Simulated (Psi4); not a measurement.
Geometry relaxation, with input and output: SiHBr (part 1 of 4)

- system: SiHBr, SMILES [SiH]Br
- method: MP2/def2-TZVPP, RHF (Psi4 1.11)

The geometry comes from this level: PBE0-D4/def2-TZVP.

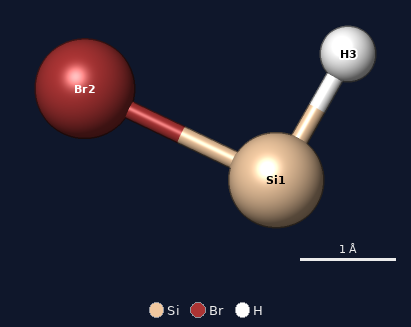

*The structure as given in the input (ball-and-stick view, seen at a tilt; atoms are numbered from 1 in the order of the input).*

### The input (run.py)
```python
import psi4

psi4.set_memory('1600 MB')
psi4.set_num_threads(1)
psi4.core.set_output_file('run.log', False)

molecule = psi4.geometry("""
0 1
Si    -0.624700     0.521900    -0.296100
Br     1.340900     0.401500     0.781400
H     -0.727100    -0.988300    -0.498600
symmetry c1
""")

psi4.set_options({
    'basis': 'def2-TZVPP',
    'reference': 'rhf',
    'puream': True,
    'scf_type': 'df',
    'num_frozen_docc': 14,
    'g_convergence': 'gau_tight',
    'geom_maxiter': 50,
})

e, wfn = psi4.optimize("mp2", return_wfn=True)
print('E =', round(e, 9))
molecule.save_xyz_file('final.xyz', False)
```

Command:
```bash
python run.py
```

### What the program printed
```
gradient() will perform analytic gradient computation.

   => Loading Basis Set <=

    Name: DEF2-TZVPP
    Role: ORBITAL
    Keyword: BASIS

         ---------------------------------------------------------
                                   SCF
                              RHF Reference
                        1 Threads,   1525 MiB Core
         ---------------------------------------------------------

  ==> Geometry <==

    Molecular point group: c1
    Full point group: Cs

    Geometry (in Angstrom), charge = 0, multiplicity = 1:

       Center              X                  Y                   Z               Mass
    ------------   -----------------  -----------------  -----------------  -----------------
         SI          -1.637665429502     0.102527195503     0.000000000000    27.976926534650
         BR           0.603871161667    -0.018301114301    -0.000000000000    78.918337600000
         H           -1.825379143224    -1.413045175478     0.000000000000     1.007825032230

  Running in c1 symmetry.

  Rotational constants: A =      7.49640  B =      0.15718  C =      0.15395 [cm^-1]
  Rotational constants: A = 224736.45740  B =   4712.01731  C =   4615.25002 [MHz]
  Nuclear repulsion =  126.973584171130398

  Charge       = 0
  Multiplicity = 1
  Electrons    = 50
  Nalpha       = 25
  Nbeta        = 25

  ==> Algorithm <==

  SCF Algorithm Type is DF.
  DIIS enabled.
  MOM disabled.
  Fractional occupation disabled.
  Guess Type is SAD.
  Energy threshold   = 1.00e-10
  Density threshold  = 1.00e-10
  Integral threshold = 1.00e-12

  ==> Primary Basis <==

  Basis Set: DEF2-TZVPP
    Blend: DEF2-TZVPP
    Number of shells: 36
    Number of basis functions: 104
    Number of Cartesian functions: 118
    Spherical Harmonics?: true
    Max angular momentum: 3

   => Loading Basis Set <=

    Name: (DEF2-TZVPP AUX)
    Role: JKFIT
    Keyword: DF_BASIS_SCF

  ==> Integral Setup <==

  DFHelper Memory: AOs need 0.037 GiB; user supplied 1.118 GiB.
  SCF_SUBTYPE=INCORE selected. In-core MEM_DF algorithm will be used.
  Using in-core AOs.

  ==> MemDFJK: Density-Fitted J/K Matrices <==

    J tasked:                   Yes
    K tasked:                   Yes
    wK tasked:                   No
    Memory [MiB]:              1144
    Algorithm:                 Core
    Schwarz Cutoff:           1E-12
    Mask sparsity (%):       1.8676
    Fitting Condition:        1E-10

   => Auxiliary Basis Set <=

  Basis Set: (DEF2-TZVPP AUX)
    Blend: DEF2-UNIVERSAL-JKFIT
    Number of shells: 104
    Number of basis functions: 412
    Number of Cartesian functions: 546
    Spherical Harmonics?: true
    Max angular momentum: 5

  Minimum eigenvalue in the overlap matrix is 5.5891546411E-03.
  Reciprocal condition number of the overlap matrix is 1.2582903078E-03.
    Using symmetric orthogonalization.

  ==> Pre-Iterations <==

  SCF Guess: Superposition of Atomic Densities via on-the-fly atomic UHF (no occupation information).

   -------------------------
    Irrep   Nso     Nmo
   -------------------------
     A        104     104
   -------------------------
    Total     104     104
   -------------------------

  ==> Iterations <==

                           Total Energy        Delta E     RMS |[F,P]|

   @DF-RHF iter SAD: -2859.74709717582209   -2.85975e+03   0.00000e+00
   @DF-RHF iter   1: -2861.71037859849321   -1.96328e+00   1.16609e-02 DIIS/ADIIS
   @DF-RHF iter   2: -2861.86238634247320   -1.52008e-01   6.65939e-03 DIIS/ADIIS
   @DF-RHF iter   3: -2861.93142575617958   -6.90394e-02   2.96173e-04 DIIS/ADIIS
   @DF-RHF iter   4: -2861.93191133543587   -4.85579e-04   6.64348e-05 DIIS
   @DF-RHF iter   5: -2861.93197479050241   -6.34551e-05   2.19075e-05 DIIS
   @DF-RHF iter   6: -2861.93198466040440   -9.86990e-06   6.25010e-06 DIIS
   @DF-RHF iter   7: -2861.93198573463451   -1.07423e-06   2.45211e-06 DIIS
   @DF-RHF iter   8: -2861.93198591134023   -1.76706e-07   5.71613e-07 DIIS
   @DF-RHF iter   9: -2861.93198592002045   -8.68022e-09   9.87611e-08 DIIS
   @DF-RHF iter  10: -2861.93198592021736   -1.96906e-10   2.07396e-08 DIIS
   @DF-RHF iter  11: -2861.93198592022782   -1.04592e-11   4.42444e-09 DIIS
   @DF-RHF iter  12: -2861.93198592022281    5.00222e-12   1.47859e-09 DIIS
   @DF-RHF iter  13: -2861.93198592022600   -3.18323e-12   4.35128e-10 DIIS
   @DF-RHF iter  14: -2861.93198592022554    4.54747e-13   7.87947e-11 DIIS
  Energy and wave function converged.

  ==> Post-Iterations <==

    Orbital Energies [Eh]
    ---------------------

    Doubly Occupied:

       1A   -490.016156     2A    -68.840112     3A    -65.159118
       4A    -58.513716     5A    -58.513412     6A    -58.513005
       7A     -9.832796     8A     -7.442522     9A     -7.440289
      10A     -7.438560    11A     -6.184130    12A     -4.285836
      13A     -4.285479    14A     -4.284242    15A     -3.184358
      16A     -3.183517    17A     -3.181393    18A     -3.178736
      19A     -3.178466    20A     -1.014226    21A     -0.662778
      22A     -0.489874    23A     -0.435187    24A     -0.433860
      25A     -0.346236

    Virtual:

      26A      0.002697    27A      0.099178    28A      0.152795
      29A      0.246512    30A      0.268312    31A      0.280620
      32A      0.295827    33A      0.310244    34A      0.314345
      35A      0.337756    36A      0.355701    37A      0.391894
      38A      0.393741    39A      0.435702    40A      0.462403
      41A      0.484693    42A      0.556400    43A      0.624676
      44A      0.647351    45A      0.651972    46A      0.720074
      47A      0.941925    48A      0.990525    49A      1.069274
      50A      1.107416    51A      1.120029    52A      1.127656
      53A      1.128394    54A      1.142563    55A      1.196911
      56A      1.288726    57A      1.303451    58A      1.334563
      59A      1.382782    60A      1.423671    61A      1.447066
      62A      1.494949    63A      1.539337    64A      1.587574
      65A      1.606027    66A      1.622820    67A      1.668732
      68A      1.680481    69A      1.747156    70A      1.817608
      71A      1.818279    72A      1.874654    73A      1.881017
      74A      1.901119    75A      1.903567    76A      1.947864
      77A      2.051815    78A      2.178571    79A      2.206054
      80A      2.416759    81A      2.963433    82A      3.570309
      83A      3.588601    84A      3.733915    85A      3.778279
      86A      4.021294    87A      4.206694    88A      4.234892
      89A      4.442041    90A      4.453662    91A      4.476172
      92A      4.493426    93A      4.523610    94A      4.713682
      95A      4.756686    96A      4.829137    97A      4.844837
      98A      4.911427    99A      5.385768   100A      6.564515
     101A      6.738122   102A      6.923596   103A      8.034771
     104A     11.103870

    Final Occupation by Irrep:
              A
    DOCC [    25 ]
    NA   [    25 ]
    NB   [    25 ]

  @DF-RHF Final Energy: -2861.93198592022554

   => Energetics <=

    Nuclear Repulsion Energy =            126.9735841711303976
    One-Electron Energy =               -4237.7351322033473480
    Two-Electron Energy =                1248.8295621119909811
    Total Energy =                      -2861.9319859202255429

Computation Completed

Properties will be evaluated at   0.000000,   0.000000,   0.000000 [a0]

Properties computed using the SCF density matrix

 Multipole Moments:

 ------------------------------------------------------------------------------------
     Multipole            Electronic (a.u.)      Nuclear  (a.u.)        Total (a.u.)
 ------------------------------------------------------------------------------------

 L = 1.  Multiply by 2.5417464519 to convert [e a0] to [Debye]
 Dipole X            :          6.2990551           -6.8355258           -0.5364707
 Dipole Y            :          1.0667676           -1.1682352           -0.1014676
 Dipole Z            :         -0.0000000            0.0000000           -0.0000000
 Magnitude           :                                                    0.5459821

 ------------------------------------------------------------------------------------

	total time  =          0 seconds =       0.00 minutes

  //>>>>>>>>>>>>>>>>>>>>>>>>>>>>>>>>>>>//
  //               DFMP2               //
  //<<<<<<<<<<<<<<<<<<<<<<<<<<<<<<<<<<<//

   => Loading Basis Set <=

    Name: (DEF2-TZVPP AUX)
    Role: RIFIT
    Keyword: DF_BASIS_MP2

	 --------------------------------------------------------
	                          DF-MP2
	      2nd-Order Density-Fitted Moller-Plesset Theory
	              RMP2 Wavefunction,   1 Threads

	 --------------------------------------------------------

   => Auxiliary Basis Set <=

  Basis Set: (DEF2-TZVPP AUX)
    Blend: DEF2-TZVPP-RI
    Number of shells: 80
    Number of basis functions: 312
    Number of Cartesian functions: 408
    Spherical Harmonics?: true
    Max angular momentum: 5

	 --------------------------------------------------------
	                 NBF =   104, NAUX =   312
	 --------------------------------------------------------
	   CLASS    FOCC     OCC    AOCC    AVIR     VIR    FVIR
	   PAIRS      14      25      11      79      79       0
	 --------------------------------------------------------

  DFHelper Memory: AOs need 0.037 GiB; user supplied 1.118 GiB.
  SCF_SUBTYPE=INCORE selected. In-core MEM_DF algorithm will be used.
  Using in-core AOs.

         ------------------------------------------------------------
                                     CPHF
         ------------------------------------------------------------

  ==> Geometry <==

    Molecular point group: c1
    Full point group: Cs

    Geometry (in Angstrom), charge = 0, multiplicity = 1:

       Center              X                  Y                   Z               Mass
    ------------   -----------------  -----------------  -----------------  -----------------
         SI          -1.637665429502     0.102527195503     0.000000000000    27.976926534650
         BR           0.603871161667    -0.018301114301    -0.000000000000    78.918337600000
         H           -1.825379143224    -1.413045175478     0.000000000000     1.007825032230

  Nuclear repulsion =  126.973584171130398
  Reference energy  = -2861.931985920225543

  ==> Basis Set <==

  Basis Set: DEF2-TZVPP
    Blend: DEF2-TZVPP
    Number of shells: 36
    Number of basis functions: 104
    Number of Cartesian functions: 118
    Spherical Harmonics?: true
    Max angular momentum: 3

   Number of roots    =         1
   Preconditioning    =    JACOBI
   Convergence cutoff =     1E-06
   Maximum iterations =       100

   => Auxiliary Basis Set <=

  Basis Set: (DEF2-TZVPP AUX)
    Blend: DEF2-UNIVERSAL-JKFIT
    Number of shells: 104
    Number of basis functions: 412
    Number of Cartesian functions: 546
    Spherical Harmonics?: true
    Max angular momentum: 5

  ==> CPHF Iterations <==

  => Iterations <=

             Iter  Converged  Remaining    Residual
  CGR           1          0          1   1.524E-01
  CGR           2          0          1   2.774E-02
  CGR           3          0          1   1.111E-02
  CGR           4          0          1   2.426E-03
  CGR           5          0          1   4.127E-04
  CGR           6          0          1   1.257E-04
  CGR           7          0          1   2.817E-05
  CGR           8          0          1   1.316E-05
  CGR           9          0          1   3.984E-06
  CGR          10          1          0   8.893E-07

    CGRSolver converged.

  ==> DFCorrGrad: Density-Fitted Correlated Gradients <==

    Integrals threads:           1
    Memory [GiB]:            1.118
    Schwarz Cutoff:          0E+00
    Fitting Condition:       1E-10

   => Auxiliary Basis Set <=

  Basis Set: (DEF2-TZVPP AUX)
    Blend: DEF2-UNIVERSAL-JKFIT
    Number of shells: 104
    Number of basis functions: 412
    Number of Cartesian functions: 546
    Spherical Harmonics?: true
    Max angular momentum: 5

	-----------------------------------------------------------
	 ==================> DF-MP2 Energies <====================
	-----------------------------------------------------------
	 Reference Energy          =   -2861.9319859202255429 [Eh]
	 Singles Energy            =      -0.0000000000000000 [Eh]
	 Same-Spin Energy          =      -0.1007876373453059 [Eh]
	 Opposite-Spin Energy      =      -0.2741658501124061 [Eh]
	 Correlation Energy        =      -0.3749534874577120 [Eh]
	 Total Energy              =   -2862.3069394076833305 [Eh]
	-----------------------------------------------------------
	 ================> DF-SCS-MP2 Energies <==================
	-----------------------------------------------------------
	 SCS Same-Spin Scale       =       0.3333333333333333 [-]
	 SCS Opposite-Spin Scale   =       1.2000000000000000 [-]
	 SCS Same-Spin Energy      =      -0.0335958791151020 [Eh]
	 SCS Opposite-Spin Energy  =      -0.3289990201348873 [Eh]
	 SCS Correlation Energy    =      -0.3625948992499893 [Eh]
	 SCS Total Energy          =   -2862.2945808194754136 [Eh]
	-----------------------------------------------------------

  -Total Gradient:
     Atom            X                  Y                   Z
    ------   -----------------  -----------------  -----------------
       1       -0.002076305870     0.005411781782    -0.000000000043
       2        0.002018967510    -0.000554375390     0.000000000010
       3        0.000057338337    -0.004857406395     0.000000000033

	total time  =          2 seconds =       0.03 minutes

    			-----------------------------------------

    			 OPTKING 3.0: for geometry optimizations

    			        with contributions from

    			-----------------------------------------

	                            ===> Fragment 1 <==

	 Z (Atomic Numbers)          Masses                          Geom
	      14.000000            27.976927         -3.09473915  0.19374832  0.00000000
	      35.000000            78.918338          1.14115111 -0.03458409 -0.00000000
	       1.000000             1.007825         -3.44946666 -2.67026838  0.00000000

	 - Coordinate -           - BOHR/RAD -       - ANG/DEG -
	 R(1,2)           =         4.242040           2.244791
	 R(1,3)           =         2.885901           1.527153
	 B(2,1,3)         =         1.640173          93.975007

	        --- Internal Coordinate Step in ANG or DEG, aJ/ANG or AJ/DEG ---
	-------------------------------------------------------------------------------
	           Coordinate      Previous         Force          Change          New
	           ----------      --------        ------          ------        ------
	               R(1,2)       2.24479       -0.01686       -0.00641       2.23838
	               R(1,3)       1.52715       -0.03966       -0.01618       1.51097
	             B(2,1,3)      93.97501        0.00014        0.67501      94.65002
	-------------------------------------------------------------------------------

	                                 ==> Convergence Check <==

	Measures of convergence in internal coordinates in au.

	Criteria marked as inactive (o), active & met (*), and active & unmet ( ).
```

Run time: the Psi4 run behind this (3 atoms in its input) took 9.3 s (wall time) on one thread of AMD EPYC 9R45 (Zen 5). The host was shared, so the time is rough.
